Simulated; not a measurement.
# I(V) of Rh(111) + 3 layers Pt(111) / 4.0 Å vacuum / Rh(111), part 2 of 2

Aim: the current through Rh(111) + 3 layers Pt(111) / 4.0 Å vacuum / Rh(111) against voltage, with the density solved under bias.

unnamed code; plane-wave DFT, PBE, PAW files; density and current solved under bias between two reservoirs (Landauer), atoms on ideal sites; PAW set soft_1 (the session's first sound run).

So far. Step 2 (Under bias): The biased cycles converged, and the potential of a lead differs from one period to the next by at most 30 meV, within some hundredths of an eV as wanted.

**4. The same junction, with changed settings**

A repeat with a changed input, to see how far the result depends on it.

This step: plane-wave DFT, PBE, PAW files; density and current solved under bias between two reservoirs (Landauer), atoms on ideal sites; changed: output.current_voltage.bias = [0.2, -1, 1.6], output.current_voltage.de = 0.035; PAW set soft_1.

input.yaml reads:

```yaml
crystal:
  lattice:
    - [2.6891977995, 0.0, 0.0]
    - [-1.3445988998, 2.3289136102, 0.0]
    - [0.0, 0.0, 73.4232154108]
  atoms:
    - { symbol: Rh, position: [0.0, 0.0, 0.0953376934] }
    - { symbol: Rh, position: [0.3333333333, 0.6666666667, 0.1252426873] }
    - { symbol: Rh, position: [0.6666666667, 0.3333333333, 0.1551476812] }
    - { symbol: Rh, position: [0.0, 0.0, 0.1850526751] }
    - { symbol: Rh, position: [0.3333333333, 0.6666666667, 0.214957669] }
    - { symbol: Rh, position: [0.6666666667, 0.3333333333, 0.2448626629] }
    - { symbol: Rh, position: [0.0, 0.0, 0.2747676568] }
    - { symbol: Rh, position: [0.3333333333, 0.6666666667, 0.3046726507] }
    - { symbol: Rh, position: [0.6666666667, 0.3333333333, 0.3345776446] }
    - { symbol: Rh, position: [0.0, 0.0, 0.3644826385] }
    - { symbol: Rh, position: [0.3333333333, 0.6666666667, 0.3943876324] }
    - { symbol: Rh, position: [0.6666666667, 0.3333333333, 0.4242926263] }
    - { symbol: Pt, position: [0.0, 0.0, 0.4556418369] }
    - { symbol: Pt, position: [0.3333333333, 0.6666666667, 0.4884352644] }
    - { symbol: Pt, position: [0.6666666667, 0.3333333333, 0.5212286918] }
    - { symbol: Rh, position: [0.3333333333, 0.6666666667, 0.5757073737] }
    - { symbol: Rh, position: [0.6666666667, 0.3333333333, 0.6056123676] }
    - { symbol: Rh, position: [0.0, 0.0, 0.6355173615] }
    - { symbol: Rh, position: [0.3333333333, 0.6666666667, 0.6654223554] }
    - { symbol: Rh, position: [0.6666666667, 0.3333333333, 0.6953273493] }
    - { symbol: Rh, position: [0.0, 0.0, 0.7252323432] }
    - { symbol: Rh, position: [0.3333333333, 0.6666666667, 0.7551373371] }
    - { symbol: Rh, position: [0.6666666667, 0.3333333333, 0.785042331] }
    - { symbol: Rh, position: [0.0, 0.0, 0.8149473249] }
    - { symbol: Rh, position: [0.3333333333, 0.6666666667, 0.8448523188] }
    - { symbol: Rh, position: [0.6666666667, 0.3333333333, 0.8747573127] }
    - { symbol: Rh, position: [0.0, 0.0, 0.9046623066] }
kpoints:
  mp_grid: { grid: [8, 8, 1] }
hamiltonian:
  xc: pbe
  pseudopotentials: { kind: paw, paw: { folder: soft_1 } }
scf:
  occupations: { method: fermi_dirac, width: 0.1 }
  max_iter: 80
output:
  current_voltage:
    leads: [[5, 6], [20, 21]]
    bias: [0.2, -1, 1.6]
    kmesh: [18, 18]
    de: 0.035
    electrode_ends: [14, 15]
  write_potential: true
  write_density: true
  volumetric_format: npy
```

The run is started by

```sh
$ dft run input.yaml --threads 4 --pin off --max-ram 15360MiB --backend cpu --events-out ev --progress --plain --runs-dir out
```

Numbers of over 12 decimals in the logs are rounded to 6 here.

What it wrote:

```text
[...]
Crystal: 27 atoms, lattice volume = 459.843 Å³
Basis set: ecut = 420 eV, 9119 PW (Γ)
Bands: 278, of which v1, the nominal top of the filled ones, is band 231 counted from 1 (230 counted from 0)
Symmetry: 6 space group operations
[...]
k-points: 10 of 64 (time reversal used)
[...]
SCF iter   1: F=—  HF=-191256.322687 eV  |F-HF|=—  |Δ(HF+E_count)|=         —  Δρ=1.05e-1  dr2=1.64e3  ethr=3.10e-3  ⟨swp⟩=6.0  Hψ=9391  notcnv=0  defer=64
[...]
SCF iter  13: F=-191241.942698 eV  HF=-191241.942698 eV  |F-HF|=2.54e-8  |Δ(HF+E_count)|=   1.63e-9  Δρ=8.38e-7  dr2=2.67e-8  ethr=2.16e-11  ⟨swp⟩=11.9  Hψ=7811  notcnv=0
SCF 1 converged in 13 iterations: F = -191241.942698 eV  dr2 = 2.67e-8
[...]
bias +0 V, iteration  1: dr2 5.42e-2 eV, mean Fermi level 17.4396 eV
bias +0 V, iteration  2: dr2 3.95e-3 eV, mean Fermi level 17.4385 eV
bias +0 V, iteration  3: dr2 7.29e-4 eV, mean Fermi level 17.4381 eV
bias +0 V, iteration  4: dr2 3.28e-5 eV, mean Fermi level 17.4404 eV
bias +0 V, iteration  5: dr2 8.98e-6 eV, mean Fermi level 17.4415 eV
bias +0 V, iteration  6: dr2 9.76e-7 eV, mean Fermi level 17.4416 eV
bias +0 V, iteration  7: dr2 1.21e-7 eV, mean Fermi level 17.4417 eV
bias +0 V, iteration  8: dr2 1.29e-8 eV, mean Fermi level 17.4418 eV
bias +0.2 V, iteration  1: dr2 4.91e2 eV, mean Fermi level 17.4324 eV
bias +0.2 V, iteration  2: dr2 1.07e2 eV, mean Fermi level 17.4341 eV
bias +0.2 V, iteration  3: dr2 1.60e0 eV, mean Fermi level 17.4327 eV
bias +0.2 V, iteration  4: dr2 2.81e-3 eV, mean Fermi level 17.4333 eV
bias +0.2 V, iteration  5: dr2 3.47e-5 eV, mean Fermi level 17.4333 eV
bias +0.2 V, iteration  6: dr2 2.87e-5 eV, mean Fermi level 17.4331 eV
bias +0.2 V, iteration  7: dr2 8.56e-7 eV, mean Fermi level 17.4331 eV
bias +0.2 V, iteration  8: dr2 4.20e-7 eV, mean Fermi level 17.4331 eV
bias +0.2 V, iteration  9: dr2 3.37e-8 eV, mean Fermi level 17.4331 eV
bias -1 V, iteration  1: dr2 4.22e3 eV, mean Fermi level 17.4771 eV
bias -1 V, iteration  2: dr2 4.11e2 eV, mean Fermi level 17.5164 eV
bias -1 V, iteration  3: dr2 2.50e1 eV, mean Fermi level 17.4888 eV
bias -1 V, iteration  4: dr2 3.78e-1 eV, mean Fermi level 17.4901 eV
bias -1 V, iteration  5: dr2 3.03e-2 eV, mean Fermi level 17.4904 eV
bias -1 V, iteration  6: dr2 8.94e-4 eV, mean Fermi level 17.4898 eV
bias -1 V, iteration  7: dr2 1.63e-3 eV, mean Fermi level 17.4891 eV
bias -1 V, iteration  8: dr2 2.53e-5 eV, mean Fermi level 17.4894 eV
bias -1 V, iteration  9: dr2 1.40e-5 eV, mean Fermi level 17.4894 eV
bias -1 V, iteration 10: dr2 1.54e-6 eV, mean Fermi level 17.4894 eV
bias -1 V, iteration 11: dr2 1.03e-7 eV, mean Fermi level 17.4894 eV
bias -1 V, iteration 12: dr2 2.79e-8 eV, mean Fermi level 17.4894 eV
bias +1.6 V, iteration  1: dr2 5.61e0 eV, mean Fermi level 17.3773 eV
bias +1.6 V, iteration  2: dr2 2.92e-1 eV, mean Fermi level 17.3796 eV
bias +1.6 V, iteration  3: dr2 4.10e-1 eV, mean Fermi level 17.3810 eV
bias +1.6 V, iteration  4: dr2 1.65e-2 eV, mean Fermi level 17.3783 eV
bias +1.6 V, iteration  5: dr2 7.68e-3 eV, mean Fermi level 17.3779 eV
bias +1.6 V, iteration  6: dr2 4.90e-4 eV, mean Fermi level 17.3788 eV
bias +1.6 V, iteration  7: dr2 4.26e-4 eV, mean Fermi level 17.3790 eV
bias +1.6 V, iteration  8: dr2 1.80e-5 eV, mean Fermi level 17.3787 eV
bias +1.6 V, iteration  9: dr2 2.91e-5 eV, mean Fermi level 17.3787 eV
bias +1.6 V, iteration 10: dr2 2.58e-6 eV, mean Fermi level 17.3787 eV
bias +1.6 V, iteration 11: dr2 6.75e-7 eV, mean Fermi level 17.3787 eV
bias +1.6 V, iteration 12: dr2 2.14e-7 eV, mean Fermi level 17.3787 eV
bias +1.6 V, iteration 13: dr2 9.09e-8 eV, mean Fermi level 17.3787 eV
transmission: 194 of 1924 steps passed
transmission: 387 of 1924 steps passed
[...]
transmission: 1924 of 1924 steps passed
[...]
SCF converged after 13 iterations
Free energy (F): -191241.942698 eV
[...]
Internal energy: -191240.517336 eV  (E = F + TS)
E sigma→0 (E₀):  -191241.230017 eV
Entropy (-TS):   -1.425362 eV (-52.791 meV/atom)
Fermi energy:    17.438320 eV
[...]
--- Band table (eV; the first three rows and the last of 10) ---
  k-point 0: bands = [... 227 lower, 16.4190, 16.4284, 16.4284, 16.4907, 16.4907, 16.5173, 16.5173, 16.5844, ... 43 higher]
  k-point 1: bands = [... 227 lower, 16.2434, 16.2760, 16.3394, 16.3711, 16.3971, 16.4597, 16.4725, 16.5214, ... 43 higher]
  k-point 2: bands = [... 227 lower, 16.4105, 16.4664, 16.4697, 16.5332, 16.6014, 16.6048, 16.7283, 16.7320, ... 43 higher]
  k-point 9: bands = [... 227 lower, 17.5905, 17.6268, 17.6406, 17.6506, 17.7630, 17.7641, 17.7775, 17.7848, ... 43 higher]
--- Current–voltage curve ---
[...]
electrodes : end at 38.27 and 42.27 Å
  density    : 294 bands, filled at a thermal energy of 1.000e-1 eV; current at 300 K
[...]
-1    -1.6803e-5          -1.6940e-5           -1.6805e-5       2.8922e-8     -0.920          -1.52e-2           24.4   12
[...]
At 0 V the conductance is 1.9165e-5 S, 3.0601e14 S/m².
```

The job ended after 16 min (4 threads of Arm Neoverse V1, shared host; peak memory 3.3 GiB; 58 min of CPU time).

Numbers from this step:

```
conductance at 0 V per cell               : 0.2474 G₀
current at 0.2 V                          : 3.96e-6 A
voltage drop at 0.2 V                     : 0.1846 V
current at 1.6 V                          : 2.72e-5 A
voltage drop at 1.6 V                     : 1.474 V
I/V at the lowest positive bias, per cell : 0.2558 G₀
```

Cell area 6.263 Å². The current through one cell, I by bias:

```tsv
bias (V)	current through one cell, I (μA)
-1.00	-16.8
0.00	0
0.20	3.96
1.60	27.2
```

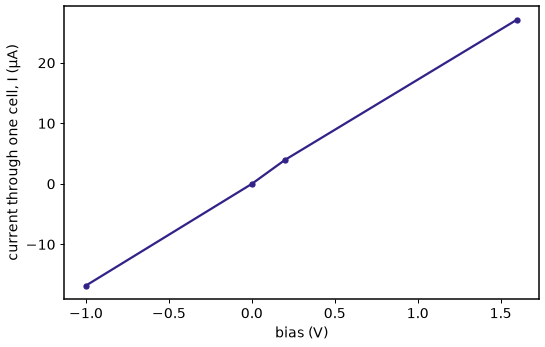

Current through one cell, I against bias.

Curves for up to five of the biases; the window between the two Fermi levels is ±V/2. Transmission per spin, zone mean against energy, zero at the mean Fermi level; read off at these points:

```tsv
energy (eV)	0 V	0.2 V	-1 V	1.6 V
-1.00	-	-	-	0.189
-0.80	-	-	-	0.226
-0.70	-	-	0.274	0.256
-0.60	-	-	0.248	0.269
-0.56	-	-	0.246	0.308
-0.40	-	-	0.219	0.269
-0.28	0.285	0.283	0.278	0.253
-0.20	0.248	0.273	0.244	0.258
-0.10	0.255	0.264	0.208	0.224
0.00	0.245	0.257	0.216	0.192
0.07	0.249	0.241	0.222	0.197
0.18	0.238	0.220	0.198	0.227
0.20	0.226	0.218	0.193	0.216
0.40	-	-	0.186	0.173
0.60	-	-	0.218	0.201
0.80	-	-	-	0.194
1.00	-	-	-	0.198
```

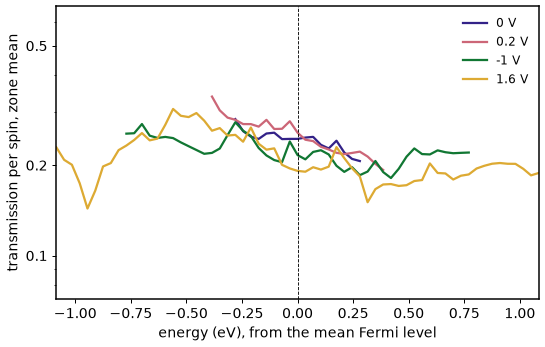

Transmission per spin, zone mean, plotted against energy.

The open channels of the leads at 0 V, zone mean by energy, zero at the Fermi level:

```tsv
energy (eV)	channels left	channels right
-0.280	1.70	1.74
-0.245	1.69	1.69
-0.210	1.69	1.69
-0.175	1.63	1.63
-0.140	1.63	1.63
-0.105	1.72	1.69
-0.070	1.65	1.65
-0.035	1.74	1.74
0.000	1.78	1.78
0.035	1.78	1.78
0.070	1.83	1.83
0.105	1.91	1.91
0.140	1.96	1.96
0.175	1.89	1.89
0.210	1.96	1.96
0.245	1.93	1.96
0.280	1.94	1.94
```

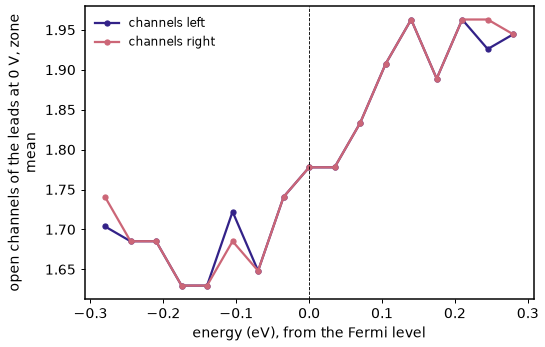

Open channels of the leads at 0 V, zone mean against energy.

Hartree potential energy less that at 0 V, planar mean against z:

```tsv
z (Å)	0.2 V (eV)	-1 V (eV)	1.6 V (eV)
0	-0.0088	0.0446	-0.0658
5	0.0818	-0.405	0.660
10	0.0906	-0.448	0.733
15	0.0871	-0.432	0.708
20	0.0875	-0.430	0.699
25	0.0838	-0.418	0.669
30	0.0811	-0.398	0.640
35	0.0788	-0.403	0.612
40	0.0163	-0.0798	0.104
45	-0.102	0.510	-0.809
50	-0.0983	0.493	-0.785
55	-0.103	0.517	-0.824
60	-0.108	0.543	-0.857
65	-0.108	0.546	-0.862
70	-0.0727	0.362	-0.572
```

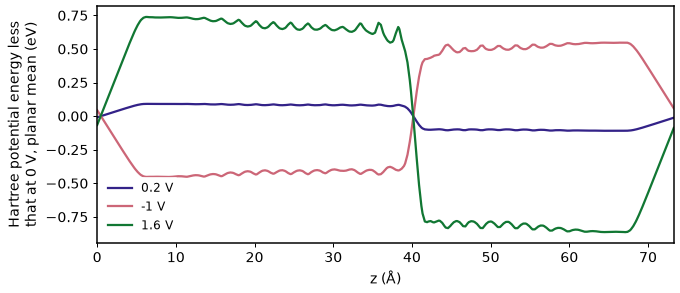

Hartree potential energy less that at 0 V, planar mean, plotted against z.

With the changed settings the conductance at 0 V moves by 0.12 % from the earlier run's 3.1e14 S/m².

**5. Results**

```
conductance at 0 V        : 3.1e14 S/m²
current density at -1 V   : -2.68e14 A/m²
current density at -0.5 V : -1.41e14 A/m²
current density at 0.5 V  : 1.65e14 A/m²
current density at 1 V    : 2.99e14 A/m²
voltage drop at 1 V       : 0.922 V
```

In words: The junction passes 3.0e14 A/m² at 1 V and has a conductance of 3.1e14 S/m² at 0 V. With 0.25 G0 per surface cell the junction lies between tunnelling and contact. 92.2 % of the bias falls between the cuts in the two leads at 1 V, the rest at the reservoirs. From 0.5 to 1 V in size, I/V changes by a factor of 0.91 on the positive branch (near linear) and 0.95 on the negative one (near linear). At ±1 V the current is 1.1 times larger when the lower lead has the higher Fermi level, and the half mesh gives the same sense (1.1). On every other k-point the current differs by up to 2.1 % (at 1 V), a sign, though no proof, that the mesh serves. Spin-orbit coupling is left out, which matters for Pt. Pt(111) is compressed by 3.0 % in plane to fit Rh(111), at its own atomic volume.

[Logs are printed without paths, hosts, clocks, repeated set-up lines and the standing remarks that a program may print on its own settings, such as how far it seeks lower states.]

[Hosts, paths, dates, database ids (printed as entryN), source tags and the programs' standing remarks are cut or masked in the printed files.]
